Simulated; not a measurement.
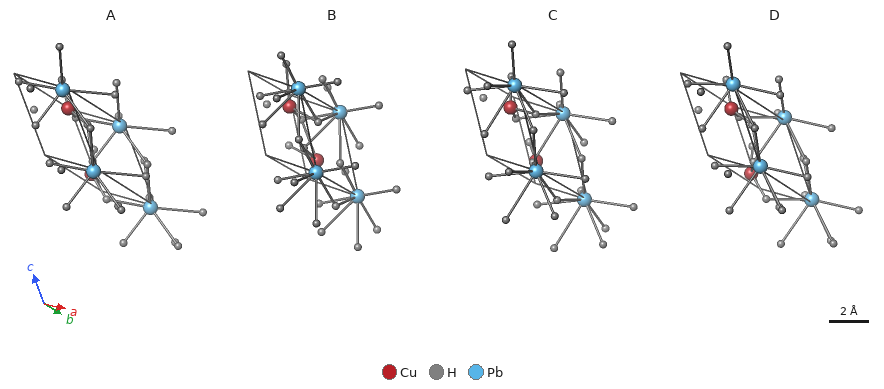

4 geometries from one relaxation of a crystal of Cu₂H₄Pb (built on the Na2H4Pd-139 type type), in shuffled order. The picture is a ball-and-stick view of the cell of the calculation, reduced to other axes, seen from a free direction. Lengths and directions refer to the drawn axes.

Case: shaken.

The calculation used DFT, PBEsol, plane waves, PAW. Set-up: plane-wave cutoff 420 eV; k-point mesh 6 × 6 × 6; occupations fermi dirac; smearing width 0.05 eV; no spin polarisation; cell and atoms relaxed; force threshold 0.01 eV/Å; at most 120 steps.

Q: Order the frames from highest to lowest energy.

A: B, C, D, A. They are steps 0, 6, 16, 40, at +546 meV per atom, +120 meV per atom, +21.7 meV per atom relative to the last. Over 32 accepted moves (40 points after the start) the energy falls by 546 meV per atom. The largest force component goes from 0.6 to 0.0029 eV/Å. The pressure goes from −1.74 to 0.00 GPa. The line search rejected the trial steps at points 12, 19, 30, 33 of the run, counted from 0. At 4 points the geometry stayed and the basis and grid were re-selected for the new cell (energy shift of 8.2 meV per atom at most each time). The atom that moves furthest relative to the cell is an H atom (1.23 Å along [−1 2 −1]). Largest moves by element: H 1.23 Å, Cu 0.82 Å, Pb 0.21 Å. Cell: a 4.429 → 4.381 Å (−1.1 %), b 4.460 → 5.616 Å (+25.9 %), c 4.484 → 4.646 Å (+3.6 %), α 115.1° → 130.6°, β 106.1° → 103.1°, γ 106.8° → 101.0°. Volume +10.4 %. Near-neighbour distances that change, for instance: Cu–H 2.269 → 3.442 Å, Cu–Cu 3.699 → 2.614 Å, Cu–H 2.347 → 1.667 Å, Cu–H 2.247 → 1.593 Å. New near contacts form, among them: Cu–H (2.28 → 1.65 Å). Bond angles that change, for instance: Cu–Cu–Cu 174.8° → 120.7°. The space group (tolerance 0.01 Å) goes from P1 (No. 1) to C2 (No. 5).

Timing: the PBEsol relaxation behind this (7 atoms in its input) took 6.3 min (wall time) on 4 threads of Arm Neoverse V1, with a peak memory of 0.57 GiB. The command was `dft run input.yaml --threads 4 --pin off --max-ram 4608MiB --backend cpu --events-out ev --progress --plain --runs-dir out`. The host was shared, so the time is rough. The program was a development build.
